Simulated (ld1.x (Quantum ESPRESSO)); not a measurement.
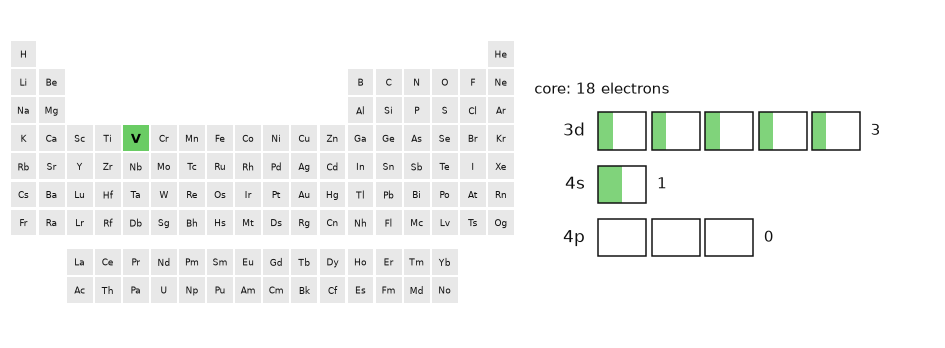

Left, the place of vanadium in the periodic table; right, the valence shells of the reference configuration: a box for each of the 2l + 1 orbitals, shaded by the share of the shell that is filled, with the electron count at the right.

Run report: V, pseudopotential generation (part 1 of 2)

System: vanadium (V, Z = 23), core [Ar], reference valence 3d3 4s1 4p0 (an ion of charge +1), valence charge 5.
Method: TM potential, PBE, scalar-relativistic, made with ld1.x (Quantum ESPRESSO) 7.5.

## Input
```
 &input
   title='V', zed=23., rel=1, dft='PBE', iswitch=3,
   config='[Ar] 3d3 4s1 4p0',
   nld=3, rlderiv=3.40, eminld=-3.0, emaxld=5.0, deld=0.02
 /
 &inputp
   pseudotype=2, tm=.true., lloc=-1, rcloc=1.35,
   nlcc=.false.,
   file_pseudopw='V.UPF', file_wfcaegen='ae.wfc', file_wfcncgen='nc.wfc', file_beta='beta', file_chi='chi'
 /
3
4S  1  0   1.00   0.00  2.50  2.50  0.0
4P  2  1   0.00   0.00  3.15  3.15  0.0
3D  3  2   3.00   0.00  1.45  1.45  0.0
 &test
   configts(1)='3d3 4s1 4p0'
 /
```

## Input of the test run
```
 &input
   title='V', zed=23., rel=1, dft='PBE', iswitch=2,
   config='[Ar] 3d3 4s1 4p0'
 /
 &test
   file_pseudo='V.UPF', nconf=8,
   configts(1)='3d3 4s1 4p0',
   configts(2)='3d3 4s2 4p0',
   configts(3)='3d3 4s0 4p0',
   configts(4)='3d2 4s0 4p0',
   configts(5)='3d4 4s1 4p0',
   configts(6)='3d3 4s0 4p1',
   configts(7)='3d3 4s1.5 4p0',
   configts(8)='3d1 4s0 4p0'
 /
```

Run as:
```bash
ld1.x < V.in > V.out
```

## Output
```
     Program LD1 v.7.5
     --------------------------- All-electron run ----------------------------

     V
     scalar relativistic calculation

     atomic number is 23.00
     dft =PBE   lsd =0 sic =0 latt =0  beta=0.20 tr2=1.0E-14
     Exchange-correlation= PBE
                           (   1   4   3   4   0   0   0)
     mesh =1181 r(mesh) = 100.93793 a.u. xmin = -7.00 dx = 0.01250
     1 Ry =  13.60569312 eV, c = 137.03599908

     n l     nl                  e(Ry)          e(Ha)          e(eV)
     1 0     1S 1( 2.00)      -394.8615      -197.4308     -5372.3651
     2 0     2S 1( 2.00)       -44.8464       -22.4232      -610.1663
     2 1     2P 1( 6.00)       -37.5357       -18.7678      -510.6988
     3 0     3S 1( 2.00)        -5.7207        -2.8604       -77.8346
     3 1     3P 1( 6.00)        -3.7962        -1.8981       -51.6505
     3 2     3D 1( 3.00)        -0.9285        -0.4642       -12.6326
     4 0     4S 1( 1.00)        -0.8012        -0.4006       -10.9002
     4 1     4P 1( 0.00)        -0.5023        -0.2512        -6.8345

     final scf error:  4.0E-15 reached in  22 iterations

     Etot =   -1897.444328 Ry,    -948.722164 Ha,  -25816.045246 eV

     Ekin =    1915.055809 Ry,     957.527904 Ha,   26055.661649 eV
     Encl =   -4504.197628 Ry,   -2252.098814 Ha,  -61282.730690 eV
     Eh   =     781.589483 Ry,     390.794741 Ha,   10634.066648 eV
     Exc  =     -89.891992 Ry,     -44.945996 Ha,   -1223.042853 eV

     normalization and overlap integrals

     s(1S/1S) =  1.000000  <r> =   0.0664  <r2> =    0.0059  r(max) =   0.0435
     s(2S/2S) =  1.000000  <r> =   0.3082  <r2> =    0.1123  r(max) =   0.2565
     s(2P/2P) =  1.000000  <r> =   0.2741  <r2> =    0.0926  r(max) =   0.2074
     s(3S/3S) =  1.000000  <r> =   0.9489  <r2> =    1.0389  r(max) =   0.8204
     s(3P/3P) =  1.000000  <r> =   1.0167  <r2> =    1.2183  r(max) =   0.8411
     s(3D/3D) =  1.000000  <r> =   1.3832  <r2> =    2.5165  r(max) =   0.8954
     s(4S/4S) =  1.000000  <r> =   3.0431  <r2> =   10.5559  r(max) =   2.5909
     s(4P/4P) =  1.000000  <r> =   3.7888  <r2> =   16.4498  r(max) =   3.2043

     ------------------------ End of All-electron run ------------------------

     --------------------- Generating NC pseudopotential ---------------------

      Generating local potential from pseudized AE potential:
      Matching radius rcloc =   1.3500

      Local pseudo, rcloc= 1.336 Estimated cut-off energy=    13.57 Ry

      Wfc   4S  rcut= 2.496  Using Troullier-Martins method

      Wfc   4P  rcut= 3.125  Using Troullier-Martins method

      Wfc   3D  rcut= 1.440  Using Troullier-Martins method

     ------------------- End of pseudopotential generation -------------------

     --------------------------- All-electron run ----------------------------

     V
     scalar relativistic calculation

     atomic number is 23.00
     dft =PBE   lsd =0 sic =0 latt =0  beta=0.20 tr2=1.0E-14
     Exchange-correlation= PBE
                           (   1   4   3   4   0   0   0)
     mesh =1181 r(mesh) = 100.93793 a.u. xmin = -7.00 dx = 0.01250
     1 Ry =  13.60569312 eV, c = 137.03599908

     n l     nl                  e(Ry)          e(Ha)          e(eV)
     1 0     1S 1( 2.00)      -394.8615      -197.4308     -5372.3651
     2 0     2S 1( 2.00)       -44.8464       -22.4232      -610.1663
     2 1     2P 1( 6.00)       -37.5357       -18.7678      -510.6988
     3 0     3S 1( 2.00)        -5.7207        -2.8604       -77.8346
     3 1     3P 1( 6.00)        -3.7962        -1.8981       -51.6505
     3 2     3D 1( 3.00)        -0.9285        -0.4642       -12.6326
     4 0     4S 1( 1.00)        -0.8012        -0.4006       -10.9002
     4 1     4P 1( 0.00)        -0.5023        -0.2512        -6.8345

     final scf error:  4.0E-15 reached in  22 iterations

     Etot =   -1897.444328 Ry,    -948.722164 Ha,  -25816.045246 eV

     Ekin =    1915.055809 Ry,     957.527904 Ha,   26055.661649 eV
     Encl =   -4504.197628 Ry,   -2252.098814 Ha,  -61282.730690 eV
     Eh   =     781.589483 Ry,     390.794741 Ha,   10634.066648 eV
     Exc  =     -89.891992 Ry,     -44.945996 Ha,   -1223.042853 eV

     normalization and overlap integrals

     s(1S/1S) =  1.000000  <r> =   0.0664  <r2> =    0.0059  r(max) =   0.0435
     s(2S/2S) =  1.000000  <r> =   0.3082  <r2> =    0.1123  r(max) =   0.2565
     s(2P/2P) =  1.000000  <r> =   0.2741  <r2> =    0.0926  r(max) =   0.2074
     s(3S/3S) =  1.000000  <r> =   0.9489  <r2> =    1.0389  r(max) =   0.8204
     s(3P/3P) =  1.000000  <r> =   1.0167  <r2> =    1.2183  r(max) =   0.8411
     s(3D/3D) =  1.000000  <r> =   1.3832  <r2> =    2.5165  r(max) =   0.8954
     s(4S/4S) =  1.000000  <r> =   3.0431  <r2> =   10.5559  r(max) =   2.5909
     s(4P/4P) =  1.000000  <r> =   3.7888  <r2> =   16.4498  r(max) =   3.2043

     ------------------------ End of All-electron run ------------------------

     Computing logarithmic derivative in   3.38981
     Computing logarithmic derivative in   3.38981
     Computing the partial wave expansion
     R is outside the sphere for l=    0 j= 0.00
     R is outside the sphere for l=    1 j= 0.00
     R is outside the sphere for l=    2 j= 0.00

     ---------------------- Testing the pseudopotential ----------------------

     V
     scalar relativistic calculation

     atomic number is 23.00   valence charge is  5.00
     dft =PBE   lsd =0 sic =0 latt =0  beta=0.20 tr2=1.0E-14
     mesh =1181 r(mesh) = 100.93793 xmin = -7.00 dx = 0.01250

     n l     nl             e AE (Ry)        e PS (Ry)    De AE-PS (Ry)
     3 2     3D   1( 3.00)       -0.92848       -0.92848        0.00000
     1 0     4S   1( 1.00)       -0.80115       -0.80115        0.00000
     2 1     4P   1( 0.00)       -0.50232       -0.50232        0.00000

     eps = 2.8E-15  iter = 14

     Etot =   -1897.444328 Ry,    -948.722164 Ha,  -25816.045246 eV
     Etotps =   -11.248366 Ry,      -5.624183 Ha,    -153.041817 eV

     Ekin =      24.567358 Ry,      12.283679 Ha,     334.255928 eV
     Encl =     -35.290428 Ry,     -17.645214 Ha,    -480.150729 eV
     Ehrt =       8.464242 Ry,       4.232121 Ha,     115.161882 eV
     Ecxc =      -2.798006 Ry,      -1.399003 Ha,     -38.068807 eV
     Epseu=      -6.191532 Ry,      -3.095766 Ha,     -84.240090 eV

     ---------------------- End of pseudopotential test ----------------------
```

## Output of the test run (extracts)
```
     ---------------------- Testing the pseudopotential ----------------------

     V
     scalar relativistic calculation

     atomic number is 23.00   valence charge is  5.00
     dft =PBE   lsd =0 sic =0 latt =0  beta=0.20 tr2=1.0E-14
     mesh =1181 r(mesh) = 100.93793 xmin = -7.00 dx = 0.01250

     n l     nl             e AE (Ry)        e PS (Ry)    De AE-PS (Ry)
     3 2     3D   1( 3.00)       -0.92848       -0.92848        0.00000
     1 0     4S   1( 1.00)       -0.80115       -0.80115        0.00000
     2 1     4P   1( 0.00)       -0.50232       -0.50232        0.00000

     eps = 8.7E-15  iter =  8

     Etot =   -1897.444328 Ry,    -948.722164 Ha,  -25816.045246 eV
     Etotps =   -11.248366 Ry,      -5.624183 Ha,    -153.041817 eV

     Ekin =      24.567358 Ry,      12.283679 Ha,     334.255927 eV
     Encl =     -35.290428 Ry,     -17.645214 Ha,    -480.150729 eV
     Ehrt =       8.464242 Ry,       4.232121 Ha,     115.161882 eV
     Ecxc =      -2.798006 Ry,      -1.399003 Ha,     -38.068807 eV
     Epseu=      -6.191532 Ry,      -3.095766 Ha,     -84.240090 eV

     ---------------------- End of pseudopotential test ----------------------

     ---------------------- Testing the pseudopotential ----------------------

     V
     scalar relativistic calculation

     atomic number is 23.00   valence charge is  5.00
     dft =PBE   lsd =0 sic =0 latt =0  beta=0.20 tr2=1.0E-14
     mesh =1181 r(mesh) = 100.93793 xmin = -7.00 dx = 0.01250

     n l     nl             e AE (Ry)        e PS (Ry)    De AE-PS (Ry)
     3 2     3D   1( 3.00)       -0.37958       -0.38278        0.00319
     1 0     4S   1( 2.00)       -0.34559       -0.34727        0.00168
     2 1     4P   1( 0.00)       -0.10613       -0.10613        0.00000

     eps = 1.2E-15  iter = 21

     Etot =   -1898.012815 Ry,    -949.006408 Ha,  -25823.779905 eV
     Etotps =   -11.818413 Ry,      -5.909207 Ha,    -160.797702 eV
     dEtot_ae =      -0.568487 Ry
     dEtot_ps =      -0.570047 Ry,   Delta E=       0.001560 Ry

     Ekin =      23.986296 Ry,      11.993148 Ha,     326.350178 eV
     Encl =     -37.806138 Ry,     -18.903069 Ha,    -514.378705 eV
     Ehrt =      10.880830 Ry,       5.440415 Ha,     148.041231 eV
     Ecxc =      -3.126327 Ry,      -1.563164 Ha,     -42.535851 eV
     Epseu=      -5.753074 Ry,      -2.876537 Ha,     -78.274555 eV

     ---------------------- End of pseudopotential test ----------------------

     ---------------------- Testing the pseudopotential ----------------------

     V
     scalar relativistic calculation

     atomic number is 23.00   valence charge is  5.00
     dft =PBE   lsd =0 sic =0 latt =0  beta=0.20 tr2=1.0E-14
     mesh =1181 r(mesh) = 100.93793 xmin = -7.00 dx = 0.01250

     n l     nl             e AE (Ry)        e PS (Ry)    De AE-PS (Ry)
     3 2     3D   1( 3.00)       -1.56677       -1.55122       -0.01555  !
     1 0     4S   1( 0.00)       -1.30829       -1.28576       -0.02253  !
     2 1     4P   1( 0.00)       -0.95286       -0.95286        0.00000

     eps = 3.9E-15  iter =  7

     Etot =   -1896.393595 Ry,    -948.196797 Ha,  -25801.749288 eV
     Etotps =   -10.206242 Ry,      -5.103121 Ha,    -138.862995 eV
     dEtot_ae =       1.050734 Ry
     dEtot_ps =       1.042124 Ry,   Delta E=       0.008609 Ry

     Ekin =      25.333876 Ry,      12.666938 Ha,     344.684938 eV
     Encl =     -32.392794 Ry,     -16.196397 Ha,    -440.726414 eV
     Ehrt =       6.259680 Ry,       3.129840 Ha,      85.167281 eV
     Ecxc =      -2.487682 Ry,      -1.243841 Ha,     -33.846634 eV
     Epseu=      -6.919322 Ry,      -3.459661 Ha,     -94.142167 eV

     ---------------------- End of pseudopotential test ----------------------

     ---------------------- Testing the pseudopotential ----------------------

     V
     scalar relativistic calculation

     atomic number is 23.00   valence charge is  5.00
     dft =PBE   lsd =0 sic =0 latt =0  beta=0.20 tr2=1.0E-14
     mesh =1181 r(mesh) = 100.93793 xmin = -7.00 dx = 0.01250

     n l     nl             e AE (Ry)        e PS (Ry)    De AE-PS (Ry)
     3 2     3D   1( 2.00)       -2.71620       -2.72313        0.00694  !
     1 0     4S   1( 0.00)       -2.04038       -2.04038        0.00000
     2 1     4P   1( 0.00)       -1.60409       -1.60409        0.00000

     eps = 8.1E-16  iter =  9

     Etot =   -1894.269646 Ry,    -947.134823 Ha,  -25772.851498 eV
     Etotps =    -8.087919 Ry,      -4.043960 Ha,    -110.041748 eV
     dEtot_ae =       3.174682 Ry
     dEtot_ps =       3.160447 Ry,   Delta E=       0.014235 Ry

     Ekin =      19.589402 Ry,       9.794701 Ha,     266.527386 eV
     Encl =     -23.564758 Ry,     -11.782379 Ha,    -320.614870 eV
     Ehrt =       3.102445 Ry,       1.551223 Ha,      42.210920 eV
     Ecxc =      -1.646880 Ry,      -0.823440 Ha,     -22.406947 eV
     Epseu=      -5.568128 Ry,      -2.784064 Ha,     -75.758237 eV

     ---------------------- End of pseudopotential test ----------------------

     ---------------------- Testing the pseudopotential ----------------------

     V
     scalar relativistic calculation

     atomic number is 23.00   valence charge is  5.00
     dft =PBE   lsd =0 sic =0 latt =0  beta=0.20 tr2=1.0E-14
     mesh =1181 r(mesh) = 100.93793 xmin = -7.00 dx = 0.01250

     n l     nl             e AE (Ry)        e PS (Ry)    De AE-PS (Ry)
     3 2     3D   1( 4.00)       -0.17849       -0.17541       -0.00307
     1 0     4S   1( 1.00)       -0.28474       -0.28989        0.00515  !
     2 1     4P   1( 0.00)       -0.07731       -0.07731        0.00000

     eps = 4.6E-15  iter = 21

     Etot =   -1897.969752 Ry,    -948.984876 Ha,  -25823.194002 eV
     Etotps =   -11.770554 Ry,      -5.885277 Ha,    -160.146546 eV
     dEtot_ae =      -0.525424 Ry
     dEtot_ps =      -0.522188 Ry,   Delta E=      -0.003236 Ry

     Ekin =      26.992128 Ry,      13.496064 Ha,     367.246606 eV
     Encl =     -40.368557 Ry,     -20.184278 Ha,    -549.242192 eV
     Ehrt =      11.749808 Ry,       5.874904 Ha,     159.864286 eV
     Ecxc =      -3.354331 Ry,      -1.677165 Ha,     -45.637995 eV
     Epseu=      -6.789603 Ry,      -3.394801 Ha,     -92.377251 eV

     ---------------------- End of pseudopotential test ----------------------

     ---------------------- Testing the pseudopotential ----------------------

     V
     scalar relativistic calculation

     atomic number is 23.00   valence charge is  5.00
     dft =PBE   lsd =0 sic =0 latt =0  beta=0.20 tr2=1.0E-14
     mesh =1181 r(mesh) = 100.93793 xmin = -7.00 dx = 0.01250

     n l     nl             e AE (Ry)        e PS (Ry)    De AE-PS (Ry)
     3 2     3D   1( 3.00)       -1.01479       -0.99976       -0.01503  !
     1 0     4S   1( 0.00)       -0.85381       -0.84450       -0.00931  !
     2 1     4P   1( 1.00)       -0.54932       -0.54433       -0.00499

     eps = 2.5E-15  iter = 14

     Etot =   -1897.142618 Ry,    -948.571309 Ha,  -25811.940268 eV
     Etotps =   -10.948359 Ry,      -5.474180 Ha,    -148.960017 eV
     dEtot_ae =       0.301710 Ry
     dEtot_ps =       0.300007 Ry,   Delta E=       0.001704 Ry

     Ekin =      25.026316 Ry,      12.513158 Ha,     340.500378 eV
     Encl =     -35.060254 Ry,     -17.530127 Ha,    -477.019062 eV
     Ehrt =       8.189135 Ry,       4.094568 Ha,     111.418864 eV
     Ecxc =      -2.747220 Ry,      -1.373610 Ha,     -37.377831 eV
     Epseu=      -6.356337 Ry,      -3.178168 Ha,     -86.482366 eV

     ---------------------- End of pseudopotential test ----------------------
```

(Continued in part 2.) Outcome of the run: generated, with a ghost state.

Run time: the calculation behind this needed 1 s (wall time) on one thread (processor not recorded).
